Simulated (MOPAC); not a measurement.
## Single-point calculation of C$_{2}$H$_{7}$ClOSi$_{2}$

- system: C$_{2}$H$_{7}$ClOSi$_{2}$, SMILES O[SiH2]C=C[SiH2]Cl
- method: PM7-TS, closed shell, dispersion built in (MOPAC 23.2.5)

The geometry: force field.

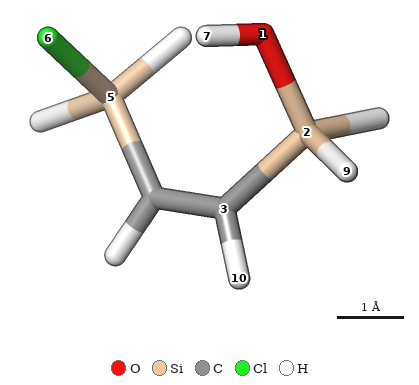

Fig. 1: The structure (stick view, seen at a tilt; atoms are numbered from 1 in the order of the input). Bond lengths as drawn: Cl–Si 2.03 Å, C–C 1.34 Å, C–H 1.09 to 1.15 Å, C–Si 1.81 to 1.85 Å, H–O 0.96 Å, H–Si 1.48 to 1.53 Å and O–Si 1.68 Å.

## Input (job.mop)
```
PM7-TS PRECISE 1SCF BONDS MOZYME CHARGE=0 AUX(PRECISION=6) THREADS=1
job C2H7ClOSi2

O -1.102200 1 1.866000 1 0.107700 1
Si -1.148300 1 0.797900 1 -1.191500 1
C 0.256200 1 -0.346700 1 -1.155500 1
C 0.874400 1 -0.972600 1 -0.150100 1
Si 0.559000 1 -0.904300 1 1.676300 1
Cl 1.434900 1 0.857600 1 2.172400 1
H -0.232400 1 2.187200 1 0.348400 1
H -2.450700 1 0.079200 1 -1.160300 1
H -1.061600 1 1.569500 1 -2.457900 1
H 0.624600 1 -0.557600 1 -2.220600 1
H 1.680100 1 -1.662800 1 -0.390700 1
H 1.336000 1 -2.023000 1 2.377700 1
H -0.884700 1 -0.851700 1 2.009300 1
```

Machine: 1 thread of Arm Neoverse N1, 98 GiB of memory available, shared host.

Launched with:
```bash
mopac job.mop
```

## What the program printed
```
MOPAC v23.2.5
PM7-TS CALCULATION RESULTS

 *  PM7-TS     - Calculate barrier height using PM7-TS
 *  MOZYME     - USE LOCALIZED M.O.s IN SOLVING THE SCF EQUATIONS
 *
 *
 *
 *                 CHARGE ON SYSTEM = 0
 *
 *
 *
 *  PRECISE    - TIGHTER CRITERIA TO BE USED
 *  1SCF       - DO 1 SCF AND THEN STOP
 *  THREADS=1  - MULTI-THREADING NOT USED
 *  AUX        - OUTPUT AUXILIARY INFORMATION
 *  BONDS      - NON-HYDROGEN BOND-ORDERS TO BE PRINTED
PM7-TS PRECISE 1SCF BONDS MOZYME CHARGE=0 AUX(PRECISION=6) THREADS=1
 job C2H7ClOSi2

   ATOM   CHEMICAL          X               Y               Z
  NUMBER   SYMBOL      (ANGSTROMS)     (ANGSTROMS)     (ANGSTROMS)

     1       O         -1.10220000  *   1.86600000  *   0.10770000  *
     2      Si         -1.14830000  *   0.79790000  *  -1.19150000  *
     3       C          0.25620000  *  -0.34670000  *  -1.15550000  *
     4       C          0.87440000  *  -0.97260000  *  -0.15010000  *
     5      Si          0.55900000  *  -0.90430000  *   1.67630000  *
     6      Cl          1.43490000  *   0.85760000  *   2.17240000  *
     7       H         -0.23240000  *   2.18720000  *   0.34840000  *
     8       H         -2.45070000  *   0.07920000  *  -1.16030000  *
     9       H         -1.06160000  *   1.56950000  *  -2.45790000  *
    10       H          0.62460000  *  -0.55760000  *  -2.22060000  *
    11       H          1.68010000  *  -1.66280000  *  -0.39070000  *
    12       H          1.33600000  *  -2.02300000  *   2.37770000  *
    13       H         -0.88470000  *  -0.85170000  *   2.00930000  *

          CARTESIAN COORDINATES

    NO.       ATOM           X           Y           Z

     1         O         -1.1022      1.8660      0.1077
     2        Si         -1.1483      0.7979     -1.1915
     3         C          0.2562     -0.3467     -1.1555
     4         C          0.8744     -0.9726     -0.1501
     5        Si          0.5590     -0.9043      1.6763
     6        Cl          1.4349      0.8576      2.1724
     7         H         -0.2324      2.1872      0.3484
     8         H         -2.4507      0.0792     -1.1603
     9         H         -1.0616      1.5695     -2.4579
    10         H          0.6246     -0.5576     -2.2206
    11         H          1.6801     -1.6628     -0.3907
    12         H          1.3360     -2.0230      2.3777
    13         H         -0.8847     -0.8517      2.0093

           Empirical Formula: C2 H7 O Si2 Cl  =    13 atoms

      MOLECULAR POINT GROUP   :   C1

          NO CHARGES FOUND.

          COMPUTED CHARGE ON SYSTEM: +0, THIS IS THE SAME AS THE CHARGE DEFINED IN THE DATA-SET.

 -------------------------------------------------------------------------------
 PM7-TS PRECISE 1SCF BONDS MOZYME CHARGE=0 AUX(PRECISION=6) THREADS=1
 job C2H7ClOSi2

     1SCF WAS SPECIFIED, SO BFGS WAS NOT USED
     SCF FIELD WAS ACHIEVED

                              PM7-TS CALCULATION

          FINAL HEAT OF FORMATION =        -41.52005 KCAL/MOL =    -173.71988 KJ/MOL

 *                    *
 * JOB ENDED NORMALLY *
 *                    *

 TOTAL JOB TIME:             0.12 SECONDS

 == MOPAC DONE ==
```

## Key numbers

```csv
quantity,value
outcome,converged
heat of formation,−41.52 kcal/mol
basis functions,46
peak memory,0.071 GiB
```

## Notes

Settings chosen away from the usual ones: mozyme. MOPAC's energies along a path are heats of formation.
